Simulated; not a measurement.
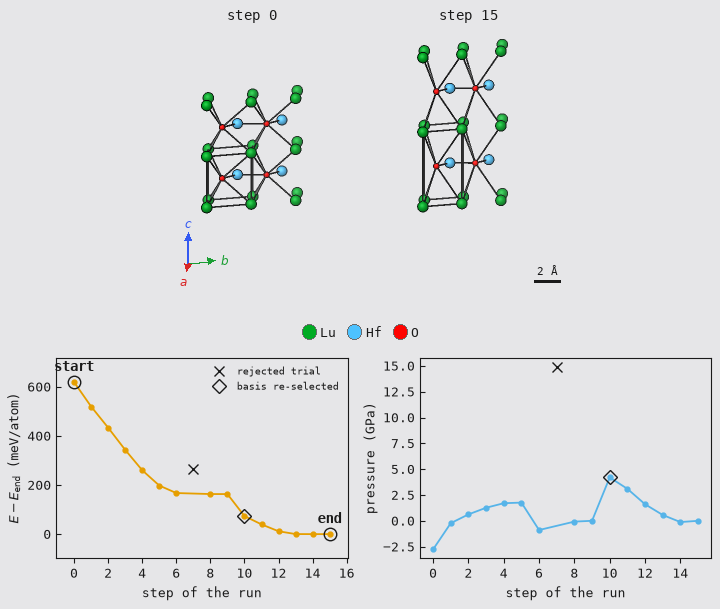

First and last geometry of a relaxation of crystalline LuHfO (a generated structure, set up in P-6m2), with the history of the run. The picture is a ball-and-stick view of the cell of the calculation, repeated 1 × 2 × 2 with one cell outlined, seen from a free direction.

Level of theory: DFT PBE, scalar-relativistic, plane waves, PAW. (plane-wave cutoff 420 eV; k-point mesh 12 × 12 × 12; occupations gaussian; smearing width 0.1 eV; no spin polarisation; cell and atoms relaxed; force threshold 0.01 eV/Å; at most 80 steps)

What do the curves and the structures tell?

Answer. The run was cut off at its time limit before the relaxation converged, so the last structure is only a point on the way. The atoms keep their places relative to the cell (all moves are under 0.005 Å). The drawn cell changes as follows: a = b 4.024 → 3.528 Å (−12.3 %), c 4.122 → 6.019 Å (+46.0 %); the volume changes by +12.3 %. Near-neighbour distances that change, for instance: Hf–Lu 3.106 → 3.634 Å, Lu–O 3.106 → 3.634 Å, Lu–Lu 4.024 → 3.528 Å, Hf–O 2.323 → 2.037 Å. The space group stays P-6m2 (No. 187). The energy falls by 619 meV per atom in 13 accepted moves (15 points after the start). All forces vanish by symmetry, so only the cell relaxes. Pressure: −2.76 GPa at the start and 0.00 GPa at the end. The line search rejected the trial step at point 7 of the run, counted from 0. At 1 point the geometry stayed and the basis and grid were re-selected for the new cell (energy shift of 89.6 meV per atom at most each time). Cost: 15 min on 1 thread of Intel(R) Xeon(R) Processor @ 2.70GHz (shared host), peak memory 0.57 GiB.

| step | E − E(0), meV/atom | pressure, GPa | volume, Å³/atom | note |
| --- | --- | --- | --- | --- |
| 0 | 0.00 | -2.76 | 19.268 |  |
| 1 | -99.47 | -0.22 | 18.978 |  |
| 2 | -185.70 | 0.63 | 19.065 |  |
| 3 | -275.96 | 1.27 | 19.178 |  |
| 4 | -358.94 | 1.71 | 19.288 |  |
| 5 | -421.29 | 1.77 | 19.407 |  |
| 6 | -451.82 | -0.89 | 19.887 |  |
| 7 | -354.01 | 14.90 | 18.106 | rejected |
| 8 | -455.93 | -0.07 | 19.779 |  |
| 9 | -456.02 | 0.01 | 19.765 |  |
| 10 | -545.62 | 4.20 | 19.765 | same geometry, new basis |
| 11 | -579.45 | 3.10 | 20.198 |  |
| 12 | -607.45 | 1.61 | 20.808 |  |
| 13 | -618.88 | 0.57 | 21.384 |  |
| 14 | -619.09 | -0.12 | 21.659 |  |
| 15 | -619.18 | 0.00 | 21.632 |  |
